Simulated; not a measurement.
The compound is BaSeO (space group I4mm, No. 107), taken as the end point of a relaxation with DFT LDA, scalar-relativistic, plane waves, PAW; the starting structure was generated, so it need not be a known form of this composition.

```cif
data_structure
_symmetry_space_group_name_H-M 'P 1'
_symmetry_Int_Tables_number 1
_cell_length_a 4.4507
_cell_length_b 4.4507
_cell_length_c 7.3603
_cell_angle_alpha 90.000
_cell_angle_beta 90.000
_cell_angle_gamma 90.000
_cell_volume 145.80
loop_
_atom_site_label
_atom_site_type_symbol
_atom_site_fract_x
_atom_site_fract_y
_atom_site_fract_z
_atom_site_occupancy
Ba1 Ba 0.50000 0.50000 0.46333 1
Se1 Se 0.00000 0.00000 0.39571 1
O1 O 0.50000 0.50000 0.14096 1
Ba2 Ba 0.00000 0.00000 0.96333 1
Se2 Se 0.50000 0.50000 0.89571 1
O2 O 0.00000 0.00000 0.64096 1
```

Bonds are taken as Ba–O below 2.7 Å, Ba–Se below 3.6 Å and O–Se below 2 Å; no other contact counts. Atoms with one bond or none are removed and atoms with two bonds are replaced by edges, until no such atom is left.

What net does this leave?

The result is a uninodal 6-connected, three-periodic net: Ba and Se are 6-connected nodes. O becomes part of the edges. It is the pcu net, known from NaCl, ReO3 and the B-X framework of perovskite. It is a single net, without interpenetration.

| node | links | point symbol | coordination sequence |
| --- | --- | --- | --- |
| Ba and Se | 6 | 4¹²·6³ | 6 18 38 66 |

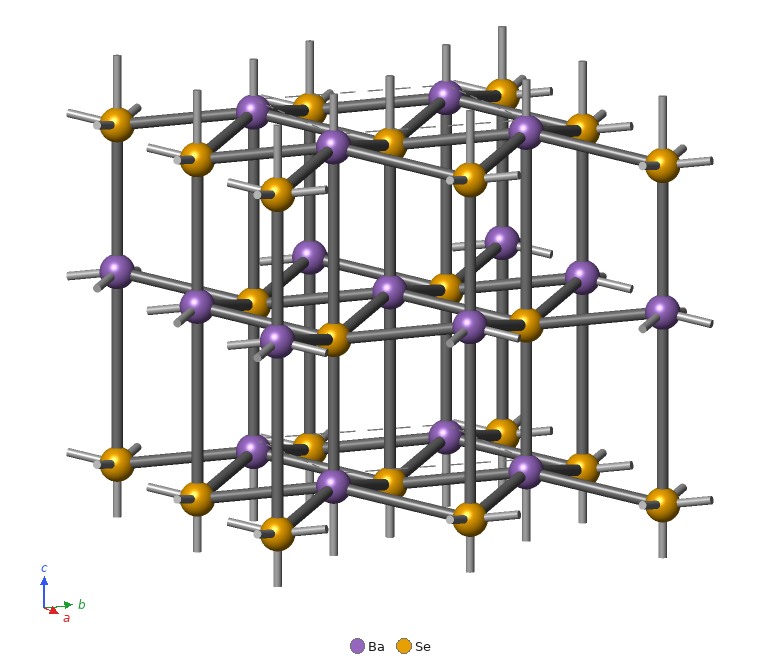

Nodes are coloured by element. Edges to nodes outside the piece are drawn as stubs.

The LDA cell relaxation behind this (3 atoms in its input) took 97 s of wall time on one thread (processor not recorded). The program was a development build.
